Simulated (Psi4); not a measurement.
**CH4GaN (SMILES C=[N][GaH2]) at PBE0/def2-TZVP (density fitting, sweep point 5)**

Aim: energy and forces of CH4GaN. 

Program for the calculation: Psi4 1.11.

**1. Starting point**

CH4GaN has 7 atoms, charge 0, and is taken as a singlet. As SMILES, `C=[N][GaH2]`. The shape is that of a PBE0-D4/def2-TZVP optimisation.

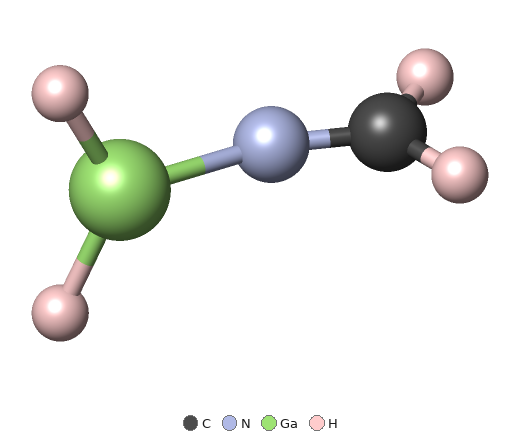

The structure, seen from a chosen angle (carbon dark grey, nitrogen light blue, gallium green, hydrogen pink).

**2. Energy and forces at PBE0/def2-TZVP (density fitting, sweep point 5)**

ch4gan.in

```
memory 1.6 GB

molecule system {
  0 1
  C     -1.119700     0.099100    -0.980300
  N     -0.311300    -0.140700    -0.067900
  Ga     1.142300    -0.099700     0.998500
  H     -0.943900     0.853500    -1.763300
  H     -2.076800    -0.439300    -1.060100
  H      1.040600     0.837400     2.236500
  H      2.268800    -1.110200     0.636700
  symmetry c1
}

set basis def2-TZVP
set scf_type df
set guess modhuckel

result = gradient('pbe0')
print_variables()
```

Launch:

```sh
$ psi4 -n 1 ch4gan.in ch4gan.out
```

ch4gan.out:

```text
Psi4 1.11 release

gradient() will perform analytic gradient computation.

   => Loading Basis Set <=

    Name: DEF2-TZVP
    Role: ORBITAL
    Keyword: BASIS

         ---------------------------------------------------------
                                   SCF
                              RKS Reference
                        1 Threads,   1525 MiB Core
         ---------------------------------------------------------

  ==> Geometry <==

    Molecular point group: c1
    Full point group: C1

    Geometry (in Angstrom), charge = 0, multiplicity = 1:

[... 91 lines left out ...]
    Weights Tolerance      =       1.00E-15
[... 55 lines left out ...]
   @DF-RKS iter   2: -1947.51054426710539    6.99222e+01   7.42803e-02 DIIS/ADIIS
[... 2 lines left out ...]
   @DF-RKS iter   5: -2019.60880312299514   -1.55107e+00   4.14011e-03 DIIS/ADIIS
[... 2 lines left out ...]
   @DF-RKS iter   8: -2019.74571694244401   -2.50962e-03   9.51811e-05 DIIS
[... 2 lines left out ...]
   @DF-RKS iter  11: -2019.74579664799353   -2.13668e-07   1.48839e-06 DIIS
[... 2 lines left out ...]
   @DF-RKS iter  14: -2019.74579666624982   -1.68484e-10   1.81397e-08 DIIS
[... 27 lines left out ...]
    Final Occupation by Irrep:
[... 10 lines left out ...]
    One-Electron Energy =               -3128.1817928880809632
[... 2 lines left out ...]
    Empirical Dispersion Energy =           0.0000000000000000
[... 16 lines left out ...]
 Dipole X            :          5.3335784           -5.4729194           -0.1393410
[... 110 lines left out ...]
    Weights Tolerance      =       1.00E-15
[... 32 lines left out ...]
  "SCF TOTAL ENERGY"            =>   -2019.745796666253
[... 5 lines left out ...]
  Array Variable Map:
  ----------------------------------------------------------------------------
  "CURRENT DIPOLE"              =>      -0.139341035050 ... -0.328768906102 1 by 3
  "CURRENT GRADIENT"            =>       0.000033258430 ... -0.000005581019 7 by 3
  "DFT TOTAL GRADIENT"          =>       0.000033258430 ... -0.000005581019 7 by 3
  "SCF DIPOLE"                  =>      -0.139341035050 ... -0.328768906102 1 by 3
  "SCF TOTAL ENERGIES"          =>   -2017.432713894472 ... -2019.745796666253 1 by 15
  "SCF TOTAL GRADIENT"          =>       0.000033258430 ... -0.000005581019 7 by 3

    Psi4 run time: 0:00:09.52
```

Wall time 11 s (1 thread of Intel Xeon 6975P-C (Granite Rapids), shared host); peak memory 0.75 GiB.

**3. Outcome**

At PBE0/def2-TZVP (density fitting, sweep point 5):

| quantity | value |
| --- | --- |
| total energy | -2019.74580 Eh |
| dipole moment | 1.02 D |
| HOMO energy | -6.60 eV |
| LUMO energy | -0.94 eV |
| HOMO–LUMO gap | 5.66 eV |
| largest force on an atom | 0.014 eV/Å |
